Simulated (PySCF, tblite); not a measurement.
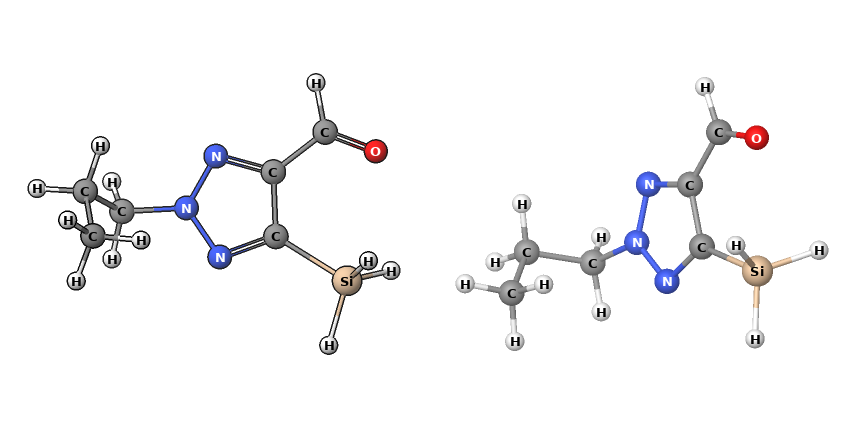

Both panels show the same species.

The geometry was computed by an optimisation with GFN2-xTB. A GFN2-xTB frequency run at this geometry shows a minimum.

What does the picture show?

It has 22 atoms: 6 carbon, 11 hydrogen, 3 nitrogen, 1 oxygen and 1 silicon (C₆H₁₁N₃OSi). As SMILES it reads `CCCn1nc([SiH3])c(C=O)n1`. Independent rings (smallest set): 1 of 5 members, 1 of them aromatic. Among its groups: aldehyde, Si–H bond. The point group is C1. Coordination: 3 C tetrahedral; 1 N trigonal planar; 2 N bent; 3 C trigonal planar; 1 Si tetrahedral.

The parts below concern this one geometry. Atoms keep their numbers from picture to picture.

### Geometry

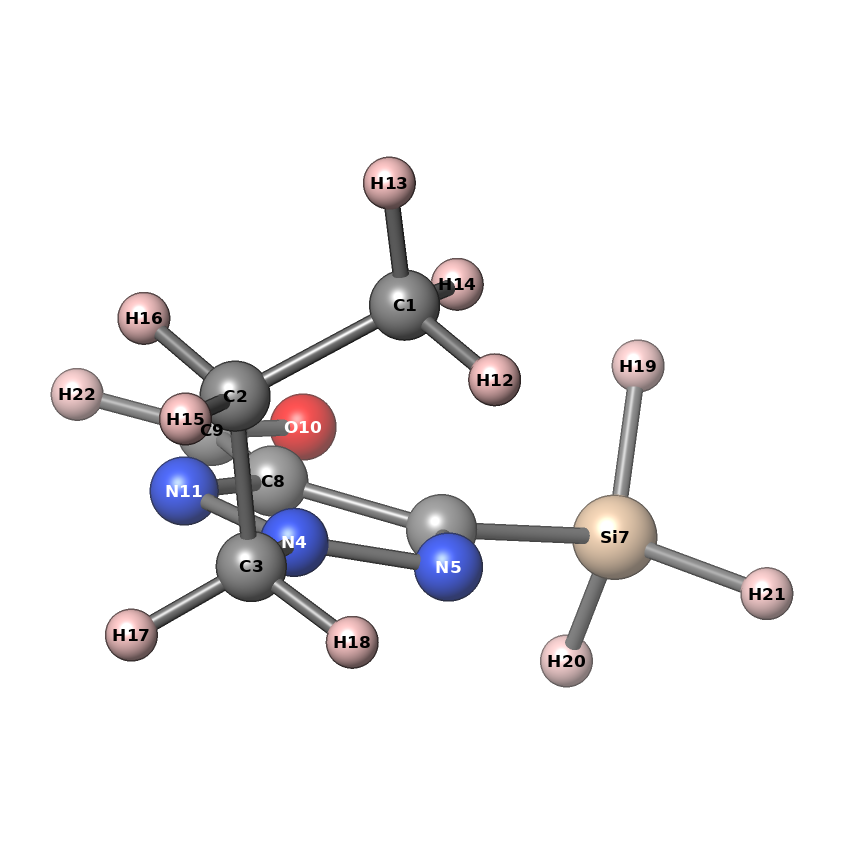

N4 lies behind C3. The molecule seen a little off the C3–N4 bond, C3 in front. Distant atoms are faded towards the background colour. A GFN2-xTB frequency run at this geometry shows a minimum.

**What is the torsion angle C2–C3–N4–N5? The sign is positive where the front bond must turn clockwise to cover the back bond.**

103°, anticlinal.

### Electronic properties

A GFN2-xTB frequency run at this geometry shows a minimum. Level of theory: PBE0/pcSseg-1, gas phase (PySCF 2.14.0).

**Give the dipole moment at this level.**

3.80 D.

**Estimate the HOMO–LUMO gap.**

5.97 eV.

**What is the HOMO energy (Kohn–Sham orbital)?**

−7.83 eV.

### Ring current

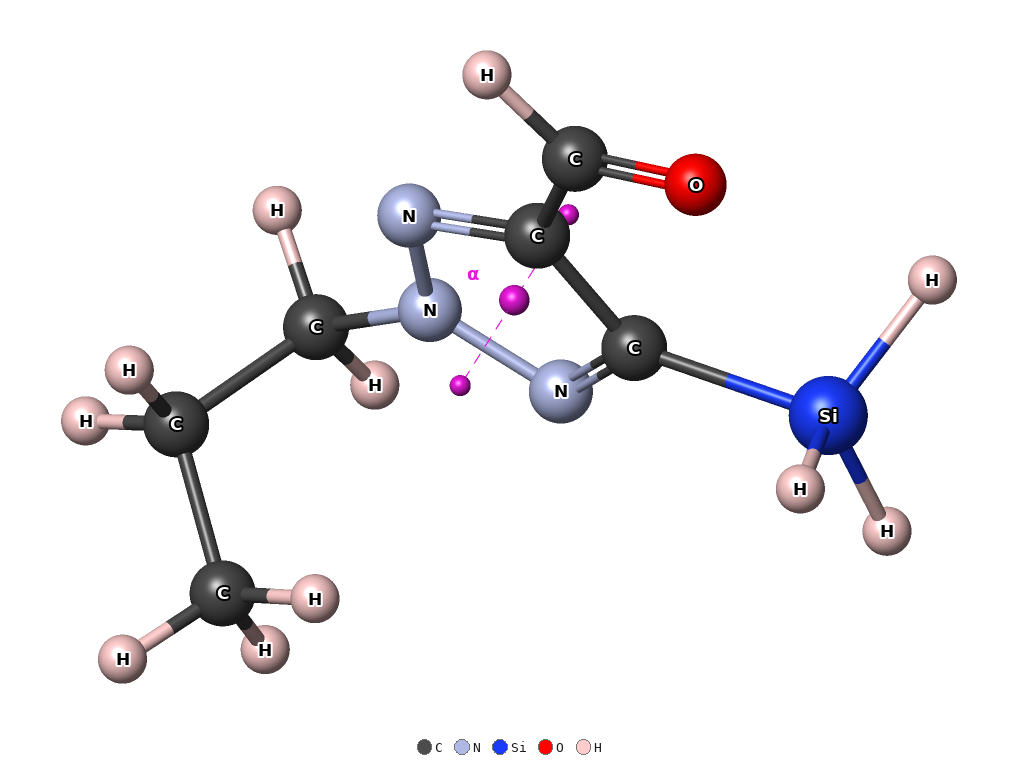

The small points mark where nucleus-independent chemical shifts (NICS) were computed: at the centre of each lettered ring and 1 Å above and below it. A GFN2-xTB frequency run at this geometry shows a minimum. Method: GIAO PBE0/pcSseg-1 NMR shielding, non-relativistic, gas phase (PySCF 2.14.0).

Give NICS(0), NICS(1) and the out-of-plane component NICS(1)zz for each ring (means of the two sides).

```csv
ring,members,NICS(0),NICS(1),NICS(1)zz
α,C2N3,−12.0,−13.1,−31.8
```

Values in ppm.

**What do the values say about the ring currents?**

Ring α: diatropic, as in an aromatic ring. NICS is one index among several.

### NMR shielding

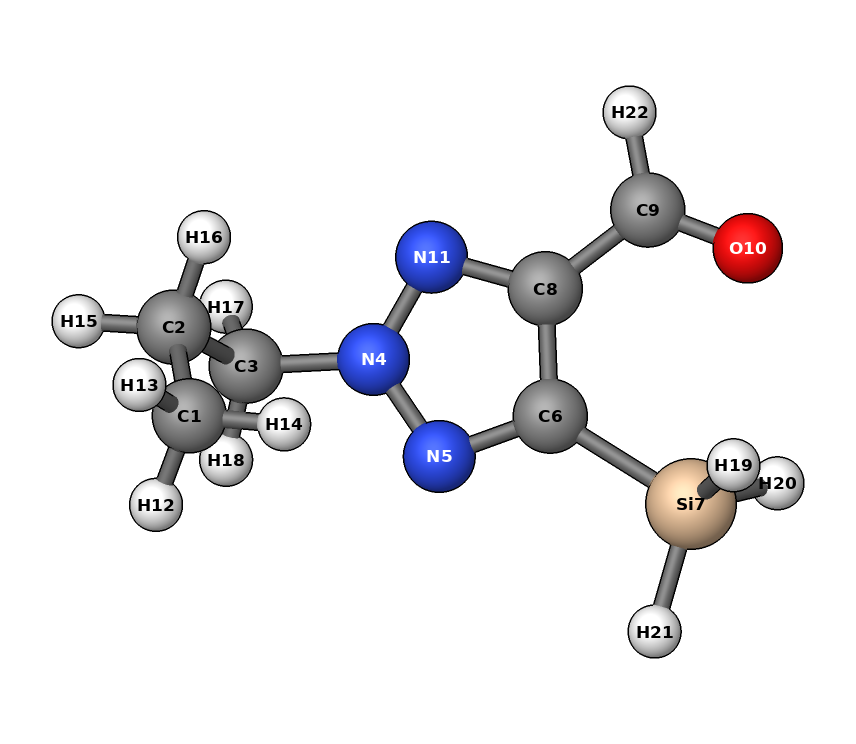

A GFN2-xTB frequency run at this geometry shows a minimum. Method: GIAO PBE0/pcSseg-1 NMR shielding, non-relativistic, gas phase (PySCF 2.14.0). Principal shieldings σ11 ≤ σ22 ≤ σ33, span Ω = σ33 − σ11, skew κ = 3(σiso − σ22)/Ω.

Give the shielding tensors of the Si atoms.

| atom | σ11 | σ22 | σ33 | σiso | Ω | κ |
| --- | --- | --- | --- | --- | --- | --- |
| Si7 | 423.5 | 427.6 | 447.3 | 432.8 | 23.8 | 0.65 |

Shieldings and span in ppm.

### Charges

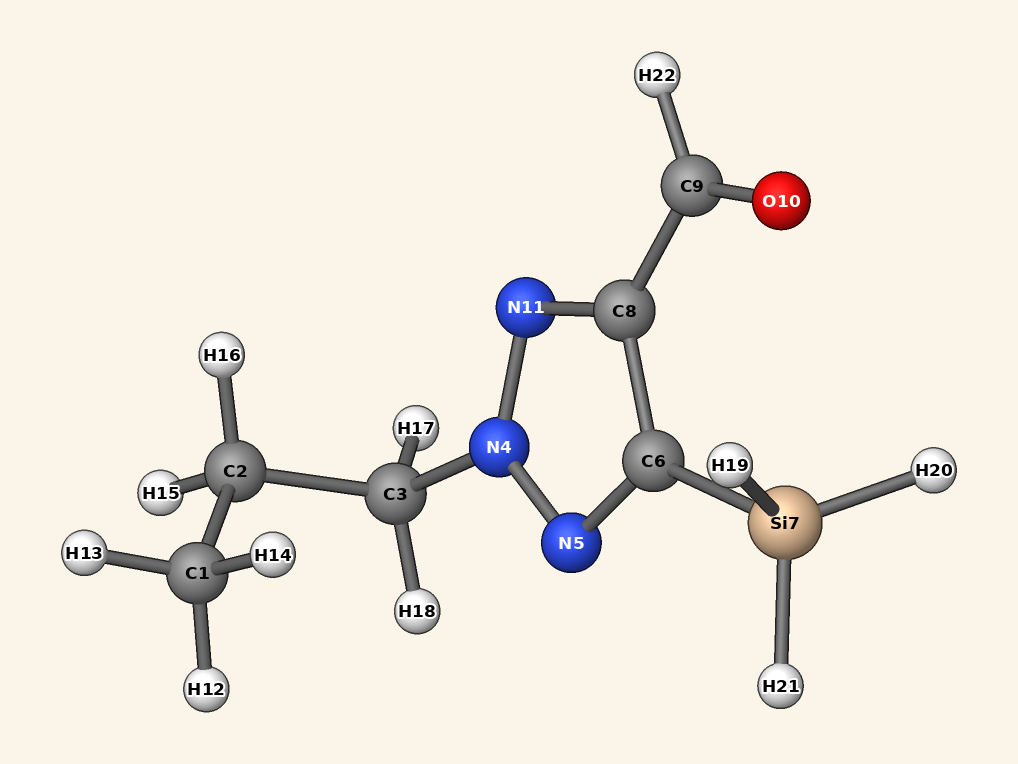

The questions are on Hirshfeld charges. A GFN2-xTB frequency run at this geometry shows a minimum. Properties computed with PBE0/pcSseg-1, gas phase (PySCF 2.14.0).

Give the Hirshfeld charges atom by atom.

| atom | value (e) |
| --- | --- |
| C1 | −0.12 |
| C2 | −0.07 |
| C3 | −0.01 |
| N4 | 0.12 |
| N5 | −0.11 |
| C6 | −0.06 |
| Si7 | 0.30 |
| C8 | −0.01 |
| C9 | 0.12 |
| O10 | −0.19 |
| N11 | −0.11 |
| H12 | 0.04 |
| H13 | 0.05 |
| H14 | 0.03 |
| H15 | 0.05 |
| H16 | 0.04 |
| H17 | 0.06 |
| H18 | 0.06 |
| H19 | −0.07 |
| H20 | −0.07 |
| H21 | −0.08 |
| H22 | 0.05 |

The geometry is semi-empirical. Around Si such bond lengths and angles can be off by a tenth of an ångström or more and by several degrees, and values that hang on the shape move with them.

Wall times with 22 atoms in the input: PBE0/pcSseg-1 NMR shielding in PySCF, 50 s, on one thread of Arm Neoverse V2. Time covers all that its run computed. The hosts were shared with other jobs, which can slow a run.
